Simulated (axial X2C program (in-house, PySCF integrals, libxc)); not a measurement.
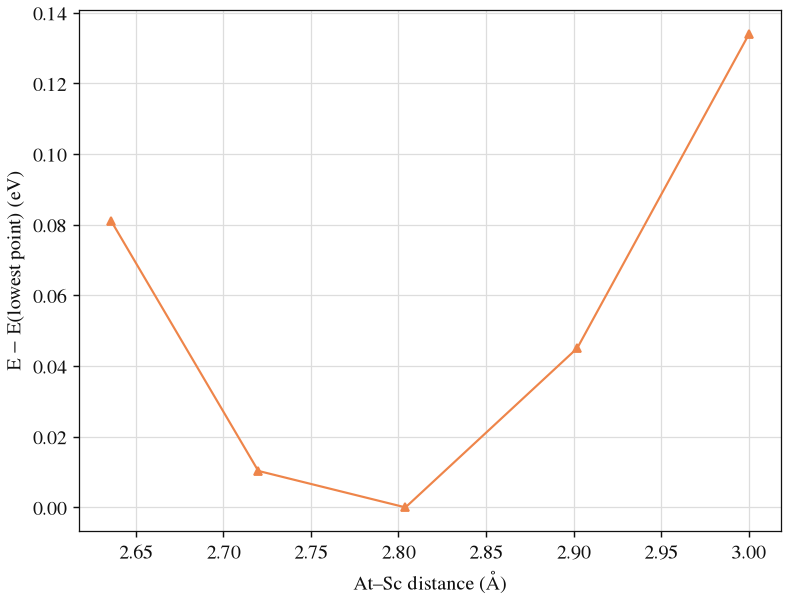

Figure 1. Energy at 5 bond lengths, for one set of occupations held fixed; the line joins the points. A polynomial of degree 3 through 5 points gives rₑ = 2.778 Å, ωₑ = 227.1 cm⁻¹ and Bₑ = 0.05900 cm⁻¹. The minimum lies 3.10 eV below At + Sc, each computed as one determinant at the same level.

Run report: AtSc, relativistic diatomic calculation

- system: AtSc, single determinant with M_S = 1 and |Λ| = 2.
- method: PBE0, spin-free X2C-1e, At dyall-cv3z, Sc dyall-cv3z (cores contracted) (axial X2C program (in-house, PySCF integrals, libxc))

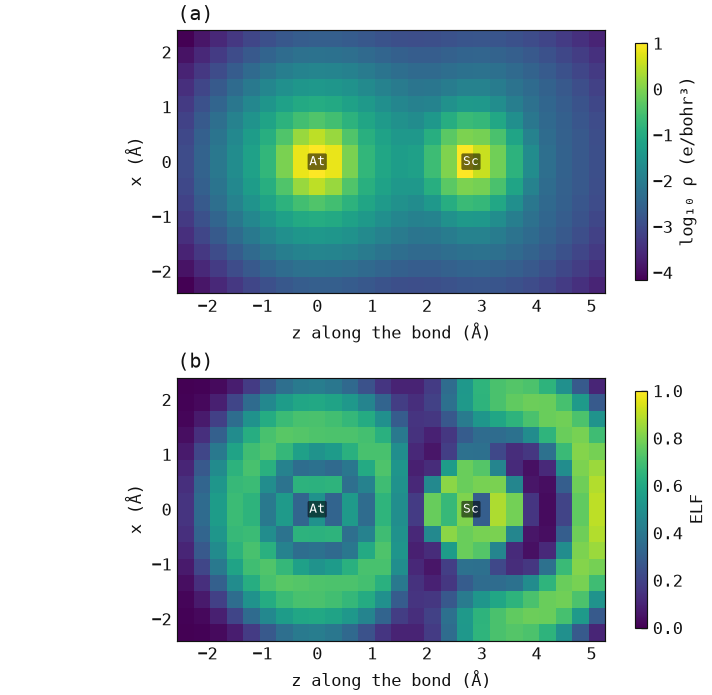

Figure 2. (a) electron density on a logarithmic scale; (b) electron localisation function, in a plane that holds the axis, at 2.80 Å, on points 0.3 Å apart (one half computed, the other mirrored); the structure near the nuclei is finer than these points.

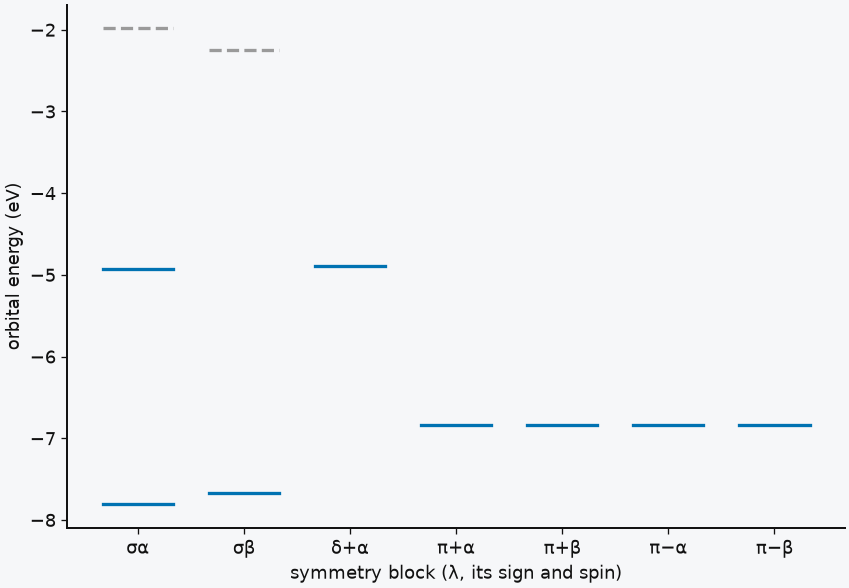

Figure 3. Orbital energies near the frontier at 2.80 Å, filled (solid) and empty (dashed); a label such as π−α means λ = −1 and α spin. The highest filled orbital (δ+α; 100 % Sc d) lies at −4.89 eV, the lowest empty one (σβ; 76 % Sc s, 16 % Sc p) at −2.25 eV.

Input and output of the run follow.

## Input
```
{"zs": [85, 21], "q": 0, "bas": ["dyall-cv3z", "dyall-cv3z"], "levels": ["PBE0", "HF", "PBE"], "cc": true, "r0": 2.95, "thr": -1.0, "nmax": 90, "npts": 10, "nst": 2, "ntry": 6}
```

The line is the task of a batch: nuclear charges, charge, bases, the levels to run, a first guess of the distance and further settings. This report covers PBE0 without spin-orbit coupling. The log is that of the reference distance 2.804 Å.

The run was one of a batch that the task file lists, launched with:
```bash
python <driver script> task.json out
```

## The program's output
```
spin-free X2C-1e  PBE0
basis functions 279  fitting functions 1505  grid points 5804
iter        total energy     max residual
   1     -23637.784719992     5.73e-01
   2     -23637.785385620     1.01e-04
   3     -23637.785385649     2.41e-04
   4     -23637.785385826     3.36e-05
   5     -23637.785385833     1.67e-05
converged
one-electron -32943.22543046  Coulomb 9428.71894497  exact exchange -113.29350992  xc functional -346.85462063  nuclear repulsion 336.86923020
```

## The points of the curve

| R (Å) | E (hartree) | dipole (D; origin at the first atom, positive when the second is positive) | highest filled (eV) | lowest empty (eV) |
| --- | --- | --- | --- | --- |
| 2.636 | −23637.782404 | 3.63 | −4.57 | −2.08 |
| 2.720 | −23637.785006 | 3.91 | −4.73 | −2.16 |
| 2.804 | −23637.785386 | 4.23 | −4.89 | −2.25 |
| 2.902 | −23637.783730 | 4.65 | −5.02 | −2.35 |
| 3.000 | −23637.780460 | 5.10 | −5.12 | −2.45 |

## Results in brief

| quantity | value |
| --- | --- |
| outcome | converged |
| bond length rₑ | 2.778 Å |
| ωₑ | 227.1 cm⁻¹ |
| energy at the minimum | −23637.78547 hartree |
| depth below the fragments | 3.10 eV |
| largest ⟨S²⟩ along the curve | 2.00 |
| hardware | 1 thread of AMD EPYC (Zen 3), 24 GiB of memory available, shared host |
| wall time | 12 s |
| peak memory | 0.81 GiB |

## Notes

Caveats: 5 of the 10 points asked for were kept.
